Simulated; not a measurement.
## Molecular dynamics, with input and output: CH$_{6}$BFOS (part 1 of 3)

CH$_{6}$BFOS, computed with RHF/def2-SVP.

It belongs to a series of runs on one base structure; here: dynamics from the highest image of the converged band.

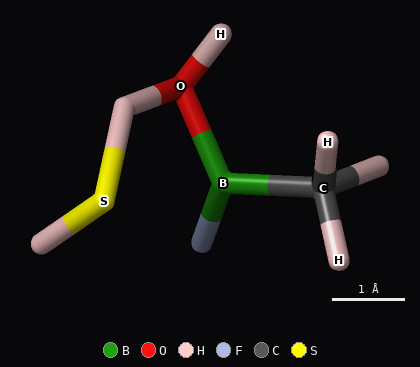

Figure 1. The input geometry (stick view, seen at a tilt).

Key numbers

```csv
quantity,value
outcome,finished
mean temperature over the second half,1564 K
trajectory,"200 steps, 100 fs"
ensemble,nve
temperature in the input,100.0 K
time step,0.5 fs
potential energy (last step),−17352.2689 eV
mean-field energy (last step),−17352.2689 eV
largest force (length of the vector) (last step),2.734 eV/Å
hardware,"2 threads of Arm Neoverse V2, 24 GiB of memory available, shared host"
wall time,4 min (CPU time 7.5 min)
peak memory,0.2 GiB
```

So short a trajectory is not equilibrated.

Input file
```yaml
crystal:
  periodic: [false, false, false]
  atoms:
    - { symbol: B, position_ang: [-0.097692, 0.194074, 0.234713] }
    - { symbol: O, position_ang: [-0.317385, -0.149287, 1.684065] }
    - { symbol: H, position_ang: [-1.160857, -0.533037, 1.887353] }
    - { symbol: F, position_ang: [1.138433, -0.127453, -0.138268] }
    - { symbol: C, position_ang: [-1.314372, 0.00064, -0.750645] }
    - { symbol: H, position_ang: [-1.466356, -1.069286, -0.932224] }
    - { symbol: H, position_ang: [-2.247394, 0.416597, -0.365759] }
    - { symbol: H, position_ang: [-1.108174, 0.469847, -1.713156] }
    - { symbol: S, position_ang: [0.005434, 2.366473, 0.936905] }
    - { symbol: H, position_ang: [1.332359, 2.43242, 1.081958] }
    - { symbol: H, position_ang: [-0.233695, 1.027314, 1.870062] }
basis:
  gaussian: { orbitals: def2-SVP }
hamiltonian:
  xc: hf
md:
  timestep: 0.5
  n_steps: 200
  ensemble: nve
  temperature: 100.0
  initial_velocities: maxwell_boltzmann
  seed: 8657
```

Run as:
```bash
dft run input.yaml --threads 2 --pin off --max-ram 3072MiB --backend cpu --events-out ev --progress --plain --runs-dir out
```

The program's output
```
Engine: dft, aarch64-unknown-linux-gnu
Functional definition: HF
  exchange = exact_x
  correlation = 0
1116 factors; integrals over basis functions are off by at most 3.7e-4 eV
mean field evaluation 1: about -17347.3525 eV, gradient 3.7e1 eV
mean field evaluation 2: about -17347.5047 eV, gradient 3.8e1 eV
mean field evaluation 4: about -17350.6784 eV, gradient 3.6e0 eV
mean field evaluation 8: about -17350.7274 eV, gradient 2.3e-4 eV
mean field -17350.72739665 eV, -637.6274710814 hartree, gradient 2.7e-5 eV, S^2 0.000000; 0 other end points of the search recorded, 0 dependent functions left out
the calculation of the forces begins
reference -17350.72739665 eV, -637.6274710814 hartree; 25, 25 occupied and 79, 79 virtual orbitals, 1116 factors
md step     0: t =     0.00 fs  T =   100.0 K  F+E_penalty+E_count = -17350.72739665 eV  E_kin = 0.116334 eV  conserved = -17350.61106265 eV  (35 SCF iters)
these checks for a lower state are left out or cut short: starts, cluster_reference, orbital_swaps, neighbouring_geometries, increment
1116 factors; integrals over basis functions are off by at most 3.6e-4 eV
mean field evaluation 16: about -17350.7263 eV, gradient 8.5e-3 eV
mean field -17350.72630140 eV, -637.6274308319 hartree, gradient 2.4e-5 eV, S^2 0.000000; 0 other end points of the search recorded, 0 dependent functions left out
the calculation of the forces begins
reference -17350.72630140 eV, -637.6274308319 hartree; 25, 25 occupied and 79, 79 virtual orbitals, 1116 factors
md step     1: t =     0.50 fs  T =    99.1 K  F+E_penalty+E_count = -17350.72630140 eV  E_kin = 0.115263 eV  conserved = -17350.61103823 eV  (37 SCF iters)
[... from here on the SCF iterations and repeated set-up lines of each step are left out, up to the last step ...]
md step     2: t =     1.00 fs  T =    96.3 K  F+E_penalty+E_count = -17350.72302817 eV  E_kin = 0.112058 eV  conserved = -17350.61096987 eV  (37 SCF iters)
md step     3: t =     1.50 fs  T =    92.6 K  F+E_penalty+E_count = -17350.71865595 eV  E_kin = 0.107782 eV  conserved = -17350.61087418 eV  (37 SCF iters)
md step     4: t =     2.00 fs  T =    89.3 K  F+E_penalty+E_count = -17350.71469433 eV  E_kin = 0.103919 eV  conserved = -17350.61077498 eV  (37 SCF iters)
md step     5: t =     2.50 fs  T =    87.7 K  F+E_penalty+E_count = -17350.71271580 eV  E_kin = 0.102022 eV  conserved = -17350.61069379 eV  (37 SCF iters)
md step     6: t =     3.00 fs  T =    88.9 K  F+E_penalty+E_count = -17350.71402559 eV  E_kin = 0.103385 eV  conserved = -17350.61064085 eV  (36 SCF iters)
md step     7: t =     3.50 fs  T =    93.6 K  F+E_penalty+E_count = -17350.71950566 eV  E_kin = 0.108894 eV  conserved = -17350.61061210 eV  (37 SCF iters)
md step     8: t =     4.00 fs  T =   102.4 K  F+E_penalty+E_count = -17350.72968701 eV  E_kin = 0.119094 eV  conserved = -17350.61059263 eV  (36 SCF iters)
md step     9: t =     4.50 fs  T =   115.5 K  F+E_penalty+E_count = -17350.74498901 eV  E_kin = 0.134422 eV  conserved = -17350.61056713 eV  (37 SCF iters)
md step    10: t =     5.00 fs  T =   133.6 K  F+E_penalty+E_count = -17350.76596799 eV  E_kin = 0.155434 eV  conserved = -17350.61053382 eV  (37 SCF iters)
md step    11: t =     5.50 fs  T =   157.2 K  F+E_penalty+E_count = -17350.79338253 eV  E_kin = 0.182872 eV  conserved = -17350.61051093 eV  (37 SCF iters)
md step    12: t =     6.00 fs  T =   186.9 K  F+E_penalty+E_count = -17350.82795123 eV  E_kin = 0.217410 eV  conserved = -17350.61054101 eV  (36 SCF iters)
md step    13: t =     6.50 fs  T =   222.7 K  F+E_penalty+E_count = -17350.86977127 eV  E_kin = 0.259093 eV  conserved = -17350.61067826 eV  (36 SCF iters)
md step    14: t =     7.00 fs  T =   263.6 K  F+E_penalty+E_count = -17350.91756152 eV  E_kin = 0.306599 eV  conserved = -17350.61096276 eV  (36 SCF iters)
md step    15: t =     7.50 fs  T =   306.7 K  F+E_penalty+E_count = -17350.96812096 eV  E_kin = 0.356743 eV  conserved = -17350.61137775 eV  (36 SCF iters)
md step    16: t =     8.00 fs  T =   348.0 K  F+E_penalty+E_count = -17351.01662768 eV  E_kin = 0.404825 eV  conserved = -17350.61180273 eV  (36 SCF iters)
md step    17: t =     8.50 fs  T =   383.7 K  F+E_penalty+E_count = -17351.05840026 eV  E_kin = 0.446389 eV  conserved = -17350.61201100 eV  (35 SCF iters)
md step    18: t =     9.00 fs  T =   412.9 K  F+E_penalty+E_count = -17351.09207806 eV  E_kin = 0.480307 eV  conserved = -17350.61177057 eV  (35 SCF iters)
md step    19: t =     9.50 fs  T =   439.8 K  F+E_penalty+E_count = -17351.12269316 eV  E_kin = 0.511638 eV  conserved = -17350.61105487 eV  (59 SCF iters)
md step    20: t =    10.00 fs  T =   474.0 K  F+E_penalty+E_count = -17351.16166492 eV  E_kin = 0.551450 eV  conserved = -17350.61021449 eV  (37 SCF iters)
md step    21: t =    10.50 fs  T =   525.8 K  F+E_penalty+E_count = -17351.22152449 eV  E_kin = 0.611675 eV  conserved = -17350.60984964 eV  (36 SCF iters)
md step    22: t =    11.00 fs  T =   599.2 K  F+E_penalty+E_count = -17351.30742781 eV  E_kin = 0.697081 eV  conserved = -17350.61034689 eV  (38 SCF iters)
md step    23: t =    11.50 fs  T =   688.0 K  F+E_penalty+E_count = -17351.41189326 eV  E_kin = 0.800378 eV  conserved = -17350.61151553 eV  (37 SCF iters)
md step    24: t =    12.00 fs  T =   777.9 K  F+E_penalty+E_count = -17351.51765041 eV  E_kin = 0.904905 eV  conserved = -17350.61274567 eV  (37 SCF iters)
md step    25: t =    12.50 fs  T =   853.5 K  F+E_penalty+E_count = -17351.60639250 eV  E_kin = 0.992891 eV  conserved = -17350.61350126 eV  (37 SCF iters)
md step    26: t =    13.00 fs  T =   905.2 K  F+E_penalty+E_count = -17351.66665409 eV  E_kin = 1.053034 eV  conserved = -17350.61362051 eV  (38 SCF iters)
md step    27: t =    13.50 fs  T =   931.1 K  F+E_penalty+E_count = -17351.69644259 eV  E_kin = 1.083186 eV  conserved = -17350.61325619 eV  (36 SCF iters)
md step    28: t =    14.00 fs  T =   935.7 K  F+E_penalty+E_count = -17351.70121753 eV  E_kin = 1.088552 eV  conserved = -17350.61266508 eV  (37 SCF iters)
md step    29: t =    14.50 fs  T =   926.7 K  F+E_penalty+E_count = -17351.69014630 eV  E_kin = 1.078091 eV  conserved = -17350.61205520 eV  (37 SCF iters)
md step    30: t =    15.00 fs  T =   912.4 K  F+E_penalty+E_count = -17351.67292049 eV  E_kin = 1.061380 eV  conserved = -17350.61154035 eV  (37 SCF iters)
md step    31: t =    15.50 fs  T =   899.8 K  F+E_penalty+E_count = -17351.65790926 eV  E_kin = 1.046750 eV  conserved = -17350.61115917 eV  (37 SCF iters)
md step    32: t =    16.00 fs  T =   894.4 K  F+E_penalty+E_count = -17351.65144083 eV  E_kin = 1.040529 eV  conserved = -17350.61091160 eV  (37 SCF iters)
md step    33: t =    16.50 fs  T =   899.9 K  F+E_penalty+E_count = -17351.65769946 eV  E_kin = 1.046912 eV  conserved = -17350.61078753 eV  (37 SCF iters)
md step    34: t =    17.00 fs  T =   918.1 K  F+E_penalty+E_count = -17351.67880826 eV  E_kin = 1.068026 eV  conserved = -17350.61078259 eV  (37 SCF iters)
md step    35: t =    17.50 fs  T =   949.0 K  F+E_penalty+E_count = -17351.71485977 eV  E_kin = 1.103959 eV  conserved = -17350.61090115 eV  (37 SCF iters)
md step    36: t =    18.00 fs  T =   990.8 K  F+E_penalty+E_count = -17351.76383996 eV  E_kin = 1.152689 eV  conserved = -17350.61115141 eV  (36 SCF iters)
md step    37: t =    18.50 fs  T =  1040.1 K  F+E_penalty+E_count = -17351.82152537 eV  E_kin = 1.209993 eV  conserved = -17350.61153279 eV  (37 SCF iters)
md step    38: t =    19.00 fs  T =  1091.3 K  F+E_penalty+E_count = -17351.88154309 eV  E_kin = 1.269524 eV  conserved = -17350.61201876 eV  (36 SCF iters)
md step    39: t =    19.50 fs  T =  1137.5 K  F+E_penalty+E_count = -17351.93586386 eV  E_kin = 1.323330 eV  conserved = -17350.61253362 eV  (37 SCF iters)
md step    40: t =    20.00 fs  T =  1171.7 K  F+E_penalty+E_count = -17351.97605182 eV  E_kin = 1.363116 eV  conserved = -17350.61293600 eV  (36 SCF iters)
md step    41: t =    20.50 fs  T =  1188.4 K  F+E_penalty+E_count = -17351.99548710 eV  E_kin = 1.382458 eV  conserved = -17350.61302873 eV  (37 SCF iters)
md step    42: t =    21.00 fs  T =  1186.0 K  F+E_penalty+E_count = -17351.99233953 eV  E_kin = 1.379709 eV  conserved = -17350.61263073 eV  (37 SCF iters)
md step    43: t =    21.50 fs  T =  1169.4 K  F+E_penalty+E_count = -17351.97216061 eV  E_kin = 1.360439 eV  conserved = -17350.61172205 eV  (36 SCF iters)
md step    44: t =    22.00 fs  T =  1149.6 K  F+E_penalty+E_count = -17351.94799178 eV  E_kin = 1.337409 eV  conserved = -17350.61058290 eV  (35 SCF iters)
md step    45: t =    22.50 fs  T =  1140.2 K  F+E_penalty+E_count = -17351.93614791 eV  E_kin = 1.326403 eV  conserved = -17350.60974520 eV  (35 SCF iters)
md step    46: t =    23.00 fs  T =  1150.9 K  F+E_penalty+E_count = -17351.94854186 eV  E_kin = 1.338870 eV  conserved = -17350.60967222 eV  (35 SCF iters)
md step    47: t =    23.50 fs  T =  1182.5 K  F+E_penalty+E_count = -17351.98610208 eV  E_kin = 1.375704 eV  conserved = -17350.61039835 eV  (35 SCF iters)
md step    48: t =    24.00 fs  T =  1226.4 K  F+E_penalty+E_count = -17352.03824552 eV  E_kin = 1.426739 eV  conserved = -17350.61150627 eV  (35 SCF iters)
md step    49: t =    24.50 fs  T =  1269.0 K  F+E_penalty+E_count = -17352.08876941 eV  E_kin = 1.476318 eV  conserved = -17350.61245131 eV  (35 SCF iters)
md step    50: t =    25.00 fs  T =  1298.6 K  F+E_penalty+E_count = -17352.12365713 eV  E_kin = 1.510718 eV  conserved = -17350.61293940 eV  (36 SCF iters)
md step    51: t =    25.50 fs  T =  1309.1 K  F+E_penalty+E_count = -17352.13581033 eV  E_kin = 1.522901 eV  conserved = -17350.61290918 eV  (35 SCF iters)
md step    52: t =    26.00 fs  T =  1300.7 K  F+E_penalty+E_count = -17352.12572821 eV  E_kin = 1.513194 eV  conserved = -17350.61253381 eV  (36 SCF iters)
md step    53: t =    26.50 fs  T =  1278.5 K  F+E_penalty+E_count = -17352.09927326 eV  E_kin = 1.487273 eV  conserved = -17350.61199986 eV  (35 SCF iters)
md step    54: t =    27.00 fs  T =  1249.4 K  F+E_penalty+E_count = -17352.06488682 eV  E_kin = 1.453431 eV  conserved = -17350.61145615 eV  (35 SCF iters)
md step    55: t =    27.50 fs  T =  1220.9 K  F+E_penalty+E_count = -17352.03131125 eV  E_kin = 1.420323 eV  conserved = -17350.61098821 eV  (35 SCF iters)
md step    56: t =    28.00 fs  T =  1199.6 K  F+E_penalty+E_count = -17352.00615773 eV  E_kin = 1.395517 eV  conserved = -17350.61064104 eV  (34 SCF iters)
md step    57: t =    28.50 fs  T =  1190.3 K  F+E_penalty+E_count = -17351.99511270 eV  E_kin = 1.384676 eV  conserved = -17350.61043651 eV  (34 SCF iters)
md step    58: t =    29.00 fs  T =  1195.8 K  F+E_penalty+E_count = -17352.00152482 eV  E_kin = 1.391138 eV  conserved = -17350.61038696 eV  (34 SCF iters)
md step    59: t =    29.50 fs  T =  1216.9 K  F+E_penalty+E_count = -17352.02617427 eV  E_kin = 1.415674 eV  conserved = -17350.61050044 eV  (34 SCF iters)
md step    60: t =    30.00 fs  T =  1251.9 K  F+E_penalty+E_count = -17352.06718823 eV  E_kin = 1.456367 eV  conserved = -17350.61082094 eV  (34 SCF iters)
md step    61: t =    30.50 fs  T =  1296.8 K  F+E_penalty+E_count = -17352.11987949 eV  E_kin = 1.508628 eV  conserved = -17350.61125186 eV  (34 SCF iters)
md step    62: t =    31.00 fs  T =  1345.7 K  F+E_penalty+E_count = -17352.17727034 eV  E_kin = 1.565478 eV  conserved = -17350.61179223 eV  (34 SCF iters)
md step    63: t =    31.50 fs  T =  1391.1 K  F+E_penalty+E_count = -17352.23068546 eV  E_kin = 1.618335 eV  conserved = -17350.61235062 eV  (34 SCF iters)
md step    64: t =    32.00 fs  T =  1425.7 K  F+E_penalty+E_count = -17352.27130536 eV  E_kin = 1.658532 eV  conserved = -17350.61277335 eV  (34 SCF iters)
md step    65: t =    32.50 fs  T =  1443.9 K  F+E_penalty+E_count = -17352.29257742 eV  E_kin = 1.679715 eV  conserved = -17350.61286245 eV  (34 SCF iters)
md step    66: t =    33.00 fs  T =  1444.7 K  F+E_penalty+E_count = -17352.29318041 eV  E_kin = 1.680724 eV  conserved = -17350.61245667 eV  (34 SCF iters)
md step    67: t =    33.50 fs  T =  1433.5 K  F+E_penalty+E_count = -17352.27926694 eV  E_kin = 1.667685 eV  conserved = -17350.61158157 eV  (34 SCF iters)
md step    68: t =    34.00 fs  T =  1421.1 K  F+E_penalty+E_count = -17352.26384548 eV  E_kin = 1.653280 eV  conserved = -17350.61056579 eV  (34 SCF iters)
md step    69: t =    34.50 fs  T =  1419.9 K  F+E_penalty+E_count = -17352.26179991 eV  E_kin = 1.651852 eV  conserved = -17350.60994783 eV  (34 SCF iters)
md step    70: t =    35.00 fs  T =  1437.2 K  F+E_penalty+E_count = -17352.28205919 eV  E_kin = 1.671978 eV  conserved = -17350.61008146 eV  (34 SCF iters)
md step    71: t =    35.50 fs  T =  1470.9 K  F+E_penalty+E_count = -17352.32217186 eV  E_kin = 1.711197 eV  conserved = -17350.61097482 eV  (34 SCF iters)
md step    72: t =    36.00 fs  T =  1510.3 K  F+E_penalty+E_count = -17352.36912608 eV  E_kin = 1.757029 eV  conserved = -17350.61209687 eV  (34 SCF iters)
md step    73: t =    36.50 fs  T =  1541.7 K  F+E_penalty+E_count = -17352.40647145 eV  E_kin = 1.793546 eV  conserved = -17350.61292504 eV  (34 SCF iters)
md step    74: t =    37.00 fs  T =  1554.7 K  F+E_penalty+E_count = -17352.42189007 eV  E_kin = 1.808679 eV  conserved = -17350.61321123 eV  (36 SCF iters)
md step    75: t =    37.50 fs  T =  1545.6 K  F+E_penalty+E_count = -17352.41103681 eV  E_kin = 1.798031 eV  conserved = -17350.61300558 eV  (34 SCF iters)
md step    76: t =    38.00 fs  T =  1516.8 K  F+E_penalty+E_count = -17352.37700040 eV  E_kin = 1.764527 eV  conserved = -17350.61247354 eV  (34 SCF iters)
md step    77: t =    38.50 fs  T =  1474.8 K  F+E_penalty+E_count = -17352.32760089 eV  E_kin = 1.715720 eV  conserved = -17350.61188104 eV  (35 SCF iters)
md step    78: t =    39.00 fs  T =  1427.6 K  F+E_penalty+E_count = -17352.27216573 eV  E_kin = 1.660834 eV  conserved = -17350.61133211 eV  (34 SCF iters)
md step    79: t =    39.50 fs  T =  1382.7 K  F+E_penalty+E_count = -17352.21952308 eV  E_kin = 1.608605 eV  conserved = -17350.61091785 eV  (35 SCF iters)
md step    80: t =    40.00 fs  T =  1346.2 K  F+E_penalty+E_count = -17352.17671935 eV  E_kin = 1.566102 eV  conserved = -17350.61061727 eV  (36 SCF iters)
md step    81: t =    40.50 fs  T =  1322.3 K  F+E_penalty+E_count = -17352.14870384 eV  E_kin = 1.538250 eV  conserved = -17350.61045387 eV  (36 SCF iters)
md step    82: t =    41.00 fs  T =  1313.2 K  F+E_penalty+E_count = -17352.13816069 eV  E_kin = 1.527737 eV  conserved = -17350.61042336 eV  (35 SCF iters)
md step    83: t =    41.50 fs  T =  1319.5 K  F+E_penalty+E_count = -17352.14557235 eV  E_kin = 1.535048 eV  conserved = -17350.61052408 eV  (35 SCF iters)
md step    84: t =    42.00 fs  T =  1339.7 K  F+E_penalty+E_count = -17352.16925318 eV  E_kin = 1.558496 eV  conserved = -17350.61075759 eV  (36 SCF iters)
md step    85: t =    42.50 fs  T =  1370.4 K  F+E_penalty+E_count = -17352.20535905 eV  E_kin = 1.594236 eV  conserved = -17350.61112313 eV  (35 SCF iters)
md step    86: t =    43.00 fs  T =  1406.6 K  F+E_penalty+E_count = -17352.24796659 eV  E_kin = 1.636364 eV  conserved = -17350.61160241 eV  (35 SCF iters)
md step    87: t =    43.50 fs  T =  1441.8 K  F+E_penalty+E_count = -17352.28945269 eV  E_kin = 1.677318 eV  conserved = -17350.61213442 eV  (35 SCF iters)
md step    88: t =    44.00 fs  T =  1469.0 K  F+E_penalty+E_count = -17352.32153589 eV  E_kin = 1.708946 eV  conserved = -17350.61259023 eV  (35 SCF iters)
md step    89: t =    44.50 fs  T =  1482.4 K  F+E_penalty+E_count = -17352.33731818 eV  E_kin = 1.724544 eV  conserved = -17350.61277382 eV  (35 SCF iters)
md step    90: t =    45.00 fs  T =  1480.0 K  F+E_penalty+E_count = -17352.33423160 eV  E_kin = 1.721741 eV  conserved = -17350.61249063 eV  (35 SCF iters)
md step    91: t =    45.50 fs  T =  1465.7 K  F+E_penalty+E_count = -17352.31677887 eV  E_kin = 1.705075 eV  conserved = -17350.61170402 eV  (35 SCF iters)
md step    92: t =    46.00 fs  T =  1449.4 K  F+E_penalty+E_count = -17352.29680680 eV  E_kin = 1.686120 eV  conserved = -17350.61068700 eV  (35 SCF iters)
md step    93: t =    46.50 fs  T =  1443.5 K  F+E_penalty+E_count = -17352.28927195 eV  E_kin = 1.679317 eV  conserved = -17350.60995503 eV  (34 SCF iters)
md step    94: t =    47.00 fs  T =  1456.6 K  F+E_penalty+E_count = -17352.30453416 eV  E_kin = 1.694537 eV  conserved = -17350.60999726 eV  (34 SCF iters)
md step    95: t =    47.50 fs  T =  1488.0 K  F+E_penalty+E_count = -17352.34180863 eV  E_kin = 1.731016 eV  conserved = -17350.61079268 eV  (36 SCF iters)
md step    96: t =    48.00 fs  T =  1527.8 K  F+E_penalty+E_count = -17352.38929055 eV  E_kin = 1.777408 eV  conserved = -17350.61188233 eV  (34 SCF iters)
md step    97: t =    48.50 fs  T =  1562.7 K  F+E_penalty+E_count = -17352.43068678 eV  E_kin = 1.817962 eV  conserved = -17350.61272474 eV  (34 SCF iters)
md step    98: t =    49.00 fs  T =  1581.7 K  F+E_penalty+E_count = -17352.45312200 eV  E_kin = 1.840082 eV  conserved = -17350.61304027 eV  (33 SCF iters)
md step    99: t =    49.50 fs  T =  1580.5 K  F+E_penalty+E_count = -17352.45146764 eV  E_kin = 1.838605 eV  conserved = -17350.61286215 eV  (33 SCF iters)
md step   100: t =    50.00 fs  T =  1560.8 K  F+E_penalty+E_count = -17352.42812396 eV  E_kin = 1.815737 eV  conserved = -17350.61238648 eV  (34 SCF iters)
md step   101: t =    50.50 fs  T =  1528.7 K  F+E_penalty+E_count = -17352.39025039 eV  E_kin = 1.778435 eV  conserved = -17350.61181578 eV  (35 SCF iters)
md step   102: t =    51.00 fs  T =  1491.8 K  F+E_penalty+E_count = -17352.34672029 eV  E_kin = 1.735435 eV  conserved = -17350.61128547 eV  (36 SCF iters)
md step   103: t =    51.50 fs  T =  1457.1 K  F+E_penalty+E_count = -17352.30597165 eV  E_kin = 1.695111 eV  conserved = -17350.61086020 eV  (35 SCF iters)
md step   104: t =    52.00 fs  T =  1430.7 K  F+E_penalty+E_count = -17352.27489913 eV  E_kin = 1.664341 eV  conserved = -17350.61055853 eV  (35 SCF iters)
md step   105: t =    52.50 fs  T =  1416.7 K  F+E_penalty+E_count = -17352.25845822 eV  E_kin = 1.648077 eV  conserved = -17350.61038128 eV  (36 SCF iters)
```
